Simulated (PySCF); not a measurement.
**C5H6BrGaO: density, localisation and related maps**

```
atom    x (Å)    y (Å)    z (Å)
   C   2.8107   0.3252  -0.8074
  Ga   1.4830  -0.1545   0.6510
  Br   2.2451  -0.7907   2.7279
   C  -0.4979  -0.1534   0.4918
   C  -1.6857  -0.3694   1.1382
   C  -2.7058  -0.1268   0.1890
   C  -2.0766   0.2177  -0.9677
   O  -0.7480   0.2073  -0.8029
   H   3.2105  -0.5837  -1.2665
   H   3.6469   0.8781  -0.3678
   H   2.3421   0.9316  -1.5842
   H  -1.8084  -0.6633   2.1640
   H  -3.7623  -0.2013   0.3489
   H  -2.4544   0.4828  -1.9366
```

Geometry: GFN2-xTB.

Level of theory: B3LYP/def2-SVPD, SCF density, gas phase in PySCF.

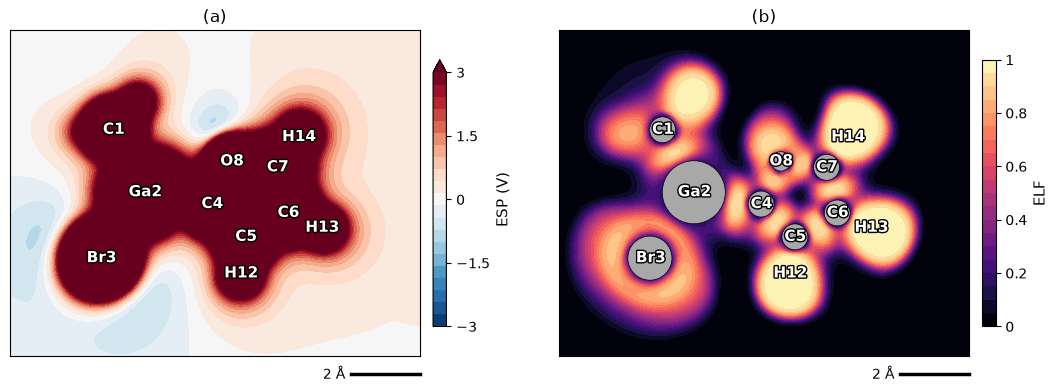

Figure 1. (a) electrostatic potential; (b) electron localisation function on the plane of atoms Ga2, C4 and C5. Grey discs cover the atomic cores in the ELF map.

Question: Read the bonding off the picture.

Answer:
- Atoms in the plane: C, Ga, Br, O and H.
- C–O (1.34 Å): the ELF peaks at about 0.90 between the atoms, as expected for a shared but strongly polarised pair.
- C–C (1.36 Å): the ELF peaks at about 0.95 between the atoms (a covalent bond).
- C–Ga (1.99 Å): the ELF peaks at about 0.95 in the valence shell of C, 0.7 Å from its nucleus, and is about 0.60 at the midpoint.
- Ga–Br (2.30 Å): the ELF peaks at about 0.75 in the valence shell of Br, 1.0 Å from its nucleus, and is about 0.65 at the midpoint.
- C–H (1.07 Å): the ELF climbs to about 1 towards the hydrogen, as it does in any bond to H (a covalent bond by its length).
- The ELF also peaks beside Br3 and O8, away from the bonds: lone-pair regions.
- In this plane, outside the dense part of the molecule, the potential is most negative (−0.8 V) near Br3.

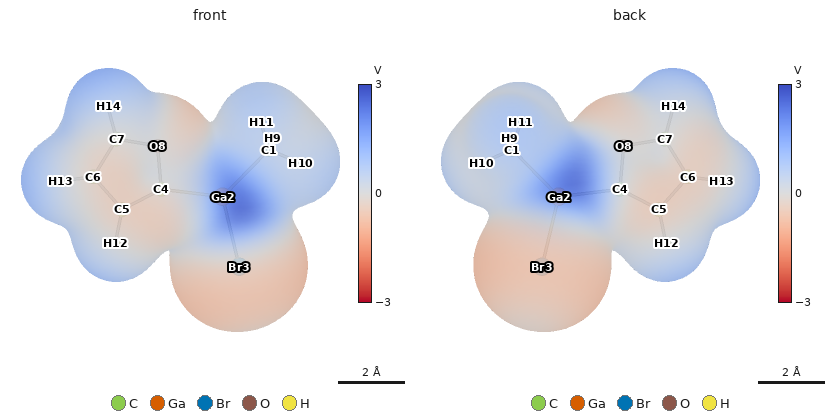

Figure 2. The molecular electrostatic potential painted on the density surface at 0.002 e/bohr³, seen from the front and from behind; red is negative and blue positive.

Question: Describe the electrostatic potential map.

Answer: The most negative region (about −0.7 V) lies over Br3, the most positive (about +2.4 V) over Ga2.

Question: What dipole moment does the calculation give?

Answer: Its dipole moment is 2.69 D.

The TDDFT B3LYP/def2-SVPD run behind this (14 atoms in its input) took 2.3 min on one thread of AMD EPYC, with a peak memory of 0.99 GiB. The host was shared, so the time is rough.
